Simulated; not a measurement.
Single-point calculation, with input and output: GdCl$_{3}$ (part 1 of 2)

- system: GdCl$_{3}$ (P6₃/m, 8 atoms in the cell)
- method: DFT PBEsol, scalar-relativistic, plane waves, PAW, spin-polarised

The structure was built on a prototype by a generator; it need not be a known phase. Figures and captions count atoms from 1; the log counts them from 0 in places.

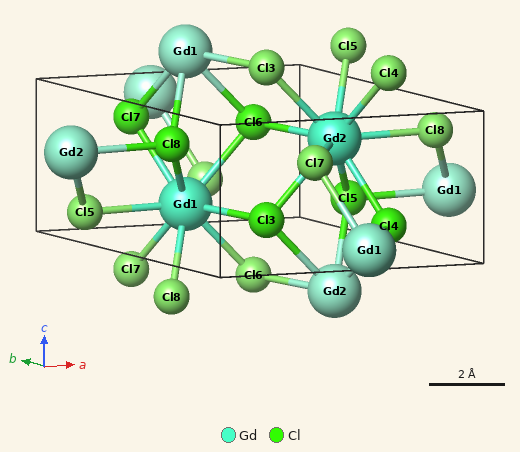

Fig. 1: The input geometry (ball-and-stick view of the cell of the calculation, seen at an oblique angle; neighbours outside the cell are drawn fainter; atoms are numbered from 1 in the order of the input). An atom can appear more than once, as a periodic image.

Input:
```yaml
crystal:
  lattice:
    - [7.28846559, 0.0, 0.0]
    - [-3.64423279, 6.31199635, 0.0]
    - [0.0, 0.0, 4.23128575]
  atoms:
    - { symbol: Gd, position: [0.3333333333, 0.6666666667, 0.25], spin: 7.0 }
    - { symbol: Gd, position: [0.6666666667, 0.3333333333, 0.75], spin: 7.0 }
    - { symbol: Cl, position: [0.3858, 0.3009, 0.25] }
    - { symbol: Cl, position: [0.6991, 0.0849, 0.25] }
    - { symbol: Cl, position: [0.9151, 0.6142, 0.25] }
    - { symbol: Cl, position: [0.6142, 0.6991, 0.75] }
    - { symbol: Cl, position: [0.3009, 0.9151, 0.75] }
    - { symbol: Cl, position: [0.0849, 0.3858, 0.75] }
basis:
  ecutwfc: 420
kpoints:
  mp_grid: { grid: [3, 3, 4] }
hamiltonian:
  xc: pbesol
scf:
  occupations: { method: gaussian, width: 0.1 }
  lower_state_search: "off"
output:
  forces: true
  stress: true
  eigenvalues: true
  populations: true
  hubbard: { sites: [{ species: Gd, l: f }] }
magnetization:
  spin_polarized: true
```

Launched with:
```bash
dft run input.yaml --threads 8 --pin off --max-ram 14336MiB --backend cpu --events-out ev --progress --plain --runs-dir out
```

Log:
```
Gd: projections on atomic orbitals take those of the free atom [Kr 4d10] 4f7 5s2 5p6 5d1 6s2, of charge +0.00 (hamiltonian.pseudopotentials.projection_atoms); the dataset's partial waves leave at most 2.5e-4 of an orbital's norm unspanned inside its sphere
Engine: dft, aarch64-unknown-linux-gnu
Pseudopotentials: kind: paw
Pseudopotential: Gd, paw, valence charge 18, recommended cutoff 420 eV (normal), Gd.paw
Pseudopotential: Cl, paw, valence charge 7, recommended cutoff 420 eV (normal), Cl.paw
Functional definition: PBEsol
  exchange = pbesol_x
  correlation = pbesol_c
Crystal: 8 atoms, lattice volume = 194.659 Å³
Basis set: ecut = 420 eV, 3807 PW (Γ), exchange–correlation on 100×100×60 points (8 copies of the dense FFT grid, shifted against one another)
Bands: 56, of which v1, the nominal top of the filled ones, is band 39 counted from 1 (38 counted from 0)
Symmetry: 12 space group operations
Space group: P63/m (ITA 176), of the structure as read, at distance tolerance 5.8e-5 Å
Magnetic group: BNS 176.143 (UNI 1373), of the structure as read, at distance tolerance 5.8e-5 Å
k-points: 9 of 36
Non-local potential: Gd, projectors of the file, l = 0: 3, l = 1: 2, l = 2: 2, l = 3: 3
Non-local potential: Cl, projectors of the file, l = 0: 2, l = 1: 2, l = 2: 2
PAW form: soft (Blöchl's): semilocal exchange-correlation on the pseudo side does not see the compensation charge
PAW frozen core: Gd, regenerated for the run's functional, and the local potential with it (the file was generated under x = pbe(κ = 0.804, μ = 0.2195149727645171), c = pbe(β = 0.06672455060314922))
PAW frozen core: Cl, regenerated for the run's functional, and the local potential with it (the file was generated under x = pbe(κ = 0.804, μ = 0.2195149727645171), c = pbe(β = 0.06672455060314922))
PAW one-centre angular grid: Gd, 590 points (default); XC on 64 Gauss nodes
PAW one-centre angular grid: Cl, 110 points (default); XC on 64 Gauss nodes
Initial density: superposition of atomic densities (chi_scale 0.1, normalization cell, long waves kept (reshape's long-wave potential 0.08 eV rms))
Starting moments: Σ|m| = 14 μB on 2 of 8 sites
Initial wavefunctions: pseudopotential atomic-orbital guess
Functional: x = pbesol(κ = 0.804, μ = 0.12345679012345678), c = pbesol(β = 0.046)
SCF iter   1: F=—  HF=-24891.189712 eV  |F-HF|=—  |Δ(HF+E_count)|=         —  Δρ=4.98e-1 (↑1.78e-1 ↓4.98e-1)  dr2=1.17e3  dr2_m=5.43e1  M=1.930 μB ∫|m|=1.932 μB  β_m=0.02  ethr=3.10e-3  ⟨swp⟩=7.4  Hψ=3707  notcnv=0
Mixer restart at iter 1: flushing history
preconditioner: auto → Kerker (q_TF=auto, 2.343 Å⁻¹)  [metal: Δε(μ)=0.050 eV  Ē_g=9.630 eV  σ=0.100 eV  W_gap=0.28  n_scr=44 (ndim 8)  ℏωp=21.9 eV  f_vac=0.070  D(μ)=6.99/eV (n_scr^D=56)]
spin=Collinear: Kerker preconditioning applied to the charge; magnetization (m = ρ↑ − ρ↓) channel mixes plain (no charge-response kernel on spin).
SCF iter   2: F=—  HF=-24861.492447 eV  |F-HF|=—  |Δ(HF+E_count)|=    2.97e1  Δρ=4.67e-1 (↑1.68e-1 ↓4.67e-1)  dr2=1.04e3  dr2_m=4.81e1  M=1.946 μB ∫|m|=1.949 μB  β_m=0.03  ethr=3.10e-3  ⟨swp⟩=2.2  Hψ=1980  notcnv=0  defer=170
Mixer restart at iter 2: flushing history
SCF iter   3: F=—  HF=-24839.285390 eV  |F-HF|=—  |Δ(HF+E_count)|=    2.22e1  Δρ=1.46e-1 (↑1.46e-1 ↓1.34e-1)  dr2=2.22e2  dr2_m=5.04e0  M=9.064 μB ∫|m|=9.064 μB  β_m=0.06  ethr=3.10e-3  ⟨swp⟩=2.8  Hψ=2038  notcnv=0  defer=170
Mixer restart at iter 3: flushing history
SCF iter   4: F=—  HF=-24837.601095 eV  |F-HF|=—  |Δ(HF+E_count)|=    1.68e0  Δρ=1.76e-1 (↑1.27e-1 ↓1.76e-1)  dr2=7.88e0  dr2_m=4.05e1  M=14.000 μB ∫|m|=14.608 μB  β_m=0.17  ethr=3.10e-3  ⟨swp⟩=4.7  Hψ=2366  notcnv=0  defer=81
Mixer restart at iter 4: flushing history
SCF iter   5: F=—  HF=-24836.481939 eV  |F-HF|=—  |Δ(HF+E_count)|=    1.12e0  Δρ=1.47e-1 (↑1.07e-1 ↓1.47e-1)  dr2=7.31e0  dr2_m=2.83e1  M=14.000 μB ∫|m|=14.412 μB  β_m=0.29  ethr=3.10e-3  ⟨swp⟩=2.5  Hψ=1740  notcnv=0  defer=81
Mixer restart at iter 5: flushing history
SCF iter   6: F=—  HF=-24834.784520 eV  |F-HF|=—  |Δ(HF+E_count)|=    1.70e0  Δρ=1.06e-1 (↑7.79e-2 ↓1.06e-1)  dr2=6.83e0  dr2_m=1.45e1  M=14.000 μB ∫|m|=14.143 μB  β_m=0.55  ethr=3.10e-3  ⟨swp⟩=2.0  Hψ=1805  notcnv=0  defer=85
Mixer restart at iter 6: flushing history
SCF iter   7: F=—  HF=-24832.610013 eV  |F-HF|=—  |Δ(HF+E_count)|=    2.17e0  Δρ=5.00e-2 (↑3.81e-2 ↓5.00e-2)  dr2=6.32e0  dr2_m=3.00e0  M=14.000 μB ∫|m|=14.004 μB  β_m=1.00  ethr=3.10e-3  ⟨swp⟩=2.2  Hψ=1924  notcnv=0  defer=85
SCF iter   8: F=—  HF=-24832.982424 eV  |F-HF|=—  |Δ(HF+E_count)|=   3.72e-1  Δρ=1.88e-2 (↑1.26e-2 ↓1.88e-2)  dr2=2.63e0  dr2_m=1.66e-1  M=14.000 μB ∫|m|=14.007 μB  β_m=0.30  ethr=3.10e-3  ⟨swp⟩=2.1  Hψ=1360  notcnv=0  defer=85
Mixer restart at iter 8: flushing history
spin-set hold released at iteration 8 (site moments contracting): the magnetisation degrees of freedom join the quasi-Newton model from the next iteration; the mixer history was flushed
SCF iter   9: F=—  HF=-24836.110814 eV  |F-HF|=—  |Δ(HF+E_count)|=    3.13e0  Δρ=1.40e-2 (↑9.73e-3 ↓1.40e-2)  dr2=1.71e0  dr2_m=1.09e-1  M=14.000 μB ∫|m|=14.008 μB  β_m=0.65  ethr=3.10e-3  ⟨swp⟩=2.0  Hψ=1479  notcnv=0  defer=85
SCF iter  10: F=—  HF=-24839.311725 eV  |F-HF|=—  |Δ(HF+E_count)|=    3.20e0  Δρ=9.38e-3 (↑7.41e-3 ↓9.38e-3)  dr2=6.01e-1  dr2_m=4.80e-3  M=14.000 μB ∫|m|=14.114 μB  β_m=0.57  ethr=2.20e-3  ⟨swp⟩=3.0  Hψ=1953  notcnv=0  defer=88
SCF iter  11: F=—  HF=-24839.136027 eV  |F-HF|=—  |Δ(HF+E_count)|=   1.76e-1  Δρ=3.48e-3 (↑2.02e-3 ↓3.48e-3)  dr2=1.94e-1  dr2_m=2.68e-3  M=14.000 μB ∫|m|=14.061 μB  β_m=0.79  ethr=7.70e-4  ⟨swp⟩=3.0  Hψ=2006  notcnv=0  defer=109
SCF iter  12: F=—  HF=-24839.101940 eV  |F-HF|=—  |Δ(HF+E_count)|=   3.41e-2  Δρ=1.27e-3 (↑1.13e-3 ↓1.27e-3)  dr2=7.35e-2  dr2_m=1.53e-4  M=14.000 μB ∫|m|=14.065 μB  β_m=0.89  ethr=2.49e-4  ⟨swp⟩=1.5  Hψ=1125  notcnv=0  defer=109
SCF iter  13: F=—  HF=-24839.099207 eV  |F-HF|=—  |Δ(HF+E_count)|=   2.73e-3  Δρ=7.73e-4 (↑7.73e-4 ↓7.43e-4)  dr2=3.18e-2  dr2_m=4.30e-6  M=14.000 μB ∫|m|=14.060 μB  β_m=0.95  ethr=9.42e-5  ⟨swp⟩=1.5  Hψ=1038  notcnv=0  defer=109
SCF iter  14: F=—  HF=-24839.101720 eV  |F-HF|=—  |Δ(HF+E_count)|=   2.51e-3  Δρ=3.28e-4 (↑2.28e-4 ↓3.28e-4)  dr2=1.05e-3  dr2_m=2.44e-5  M=14.000 μB ∫|m|=14.062 μB  β_m=0.97  ethr=4.07e-5  ⟨swp⟩=2.0  Hψ=1347  notcnv=0  defer=111
SCF iter  15: F=—  HF=-24839.103538 eV  |F-HF|=—  |Δ(HF+E_count)|=   1.82e-3  Δρ=1.14e-4 (↑1.14e-4 ↓1.13e-4)  dr2=2.46e-4  dr2_m=9.91e-8  M=14.000 μB ∫|m|=14.065 μB  β_m=0.99  ethr=1.35e-6  ⟨swp⟩=2.0  Hψ=1583  notcnv=0  defer=113
SCF iter  16: F=—  HF=-24839.104147 eV  |F-HF|=—  |Δ(HF+E_count)|=   6.09e-4  Δρ=6.90e-5 (↑3.74e-5 ↓6.90e-5)  dr2=2.22e-5  dr2_m=1.48e-6  M=14.000 μB ∫|m|=14.064 μB  β_m=0.99  ethr=3.16e-7  ⟨swp⟩=2.1  Hψ=1425  notcnv=0  defer=113
SCF iter  17: F=—  HF=-24839.104131 eV  |F-HF|=—  |Δ(HF+E_count)|=   1.61e-5  Δρ=9.22e-6 (↑9.07e-6 ↓9.22e-6)  dr2=6.09e-7  dr2_m=3.14e-9  M=14.000 μB ∫|m|=14.064 μB  β_m=1.00  ethr=2.85e-8  ⟨swp⟩=2.1  Hψ=1655  notcnv=0  defer=115
iter 18 met the thresholds in force, and the SCF goes on: an eigenvalue changes by 0.11 meV, over its tolerance of 0.06 meV (output.eigenvalues, Limitations)
SCF iter  18: F=-24839.104133 eV  HF=-24839.104133 eV  |F-HF|=1.16e-7  |Δ(HF+E_count)|=   2.14e-6  Δρ=2.61e-6 (↑2.14e-6 ↓2.61e-6)  dr2=3.97e-8  dr2_m=1.01e-9  M=14.000 μB ∫|m|=14.064 μB  β_m=1.00  ethr=1.28e-10  ⟨swp⟩=11.8  Hψ=5490  notcnv=0
iter 19 met the thresholds in force, and the SCF goes on: an eigenvalue changes by 0.31 meV, over its tolerance of 0.07 meV (output.eigenvalues, Limitations)
SCF iter  19: F=-24839.104133 eV  HF=-24839.104133 eV  |F-HF|=2.07e-9  |Δ(HF+E_count)|=   1.29e-7  Δρ=6.45e-7 (↑6.45e-7 ↓6.30e-7)  dr2=4.11e-9  dr2_m=2.63e-11  M=14.000 μB ∫|m|=14.064 μB  β_m=1.00  ethr=5.09e-11  ⟨swp⟩=2.1  Hψ=2994  notcnv=0
Mixer restart at iter 19: flushing history
SCF iter  20: F=-24839.104133 eV  HF=-24839.104133 eV  |F-HF|=4.18e-8  |Δ(HF+E_count)|=   1.33e-8  Δρ=1.92e-6 (↑1.38e-6 ↓1.92e-6)  dr2=3.01e-8  dr2_m=1.67e-10  M=14.000 μB ∫|m|=14.064 μB  ethr=5.27e-12  ⟨swp⟩=1.7  Hψ=2957  notcnv=0
SCF 1 converged in 20 iterations: F = -24839.104133 eV  dr2 = 3.01e-8
  greatest PAW one-centre occupation: 0.998 electrons in one spin orbital (limit 2), on the Gd atom at site 1 (counted from 0), in its partial waves of l = 0
```

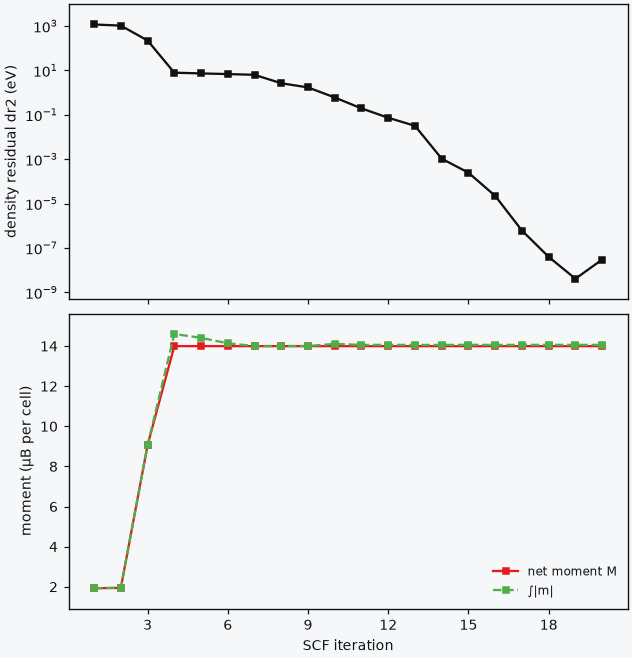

Fig. 2: Convergence of the self-consistent field: density residual dr2 and magnetic moment against the SCF iteration. The residual comes down, with one marked jump up, by a factor of about 7, at step 20. The net moment goes from 1.9 to 14.0 μB per cell.

```
SCF converged after 20 iterations
an eigenvalue changed by more than its tolerance at an iteration that met the thresholds in force, so the SCF went on 2 times, its first undamped step at iteration 19: the last check found none over its tolerance
Magnetization: 14.0000 μB (46.0000 up, 32.0000 down)
Absolute magnetization: 14.0641 μB (∫|ρ↑−ρ↓|, with the PAW one-centre terms)
Spin contamination: 0.0177 ħ² per cell (⟨S²⟩ above its minimum at these occupations)
Per-site moments (μB) at R_I (Å): [(6.925822723781574, 1.183988585511072), (6.925822723781579, 1.1839885855110717), (-0.0007138279482450942, 1.1839885855110721), (-0.0007138279482439175, 1.183988585511072), (-0.0007138279482431893, 1.1839885855110717), (-0.0007138279482465671, 1.183988585511072), (-0.0007138279482445039, 1.183988585511072), (-0.0007138279482439364, 1.183988585511072)]
Free energy (F): -24839.104133 eV
Harris-Foulkes:  -24839.104133 eV  (|F-HF|=4.18e-8)
Internal energy: -24839.104133 eV  (E = F + TS)
E sigma→0 (E₀):  -24839.104133 eV
Fermi energy:    6.007861 eV
```

Cost: the PBEsol single point behind this (8 atoms in its input) took 5.4 s (wall time) on 8 threads of Arm Neoverse V1, with a peak memory of 0.89 GiB. The host was shared, so the time is rough. The program was a development build.
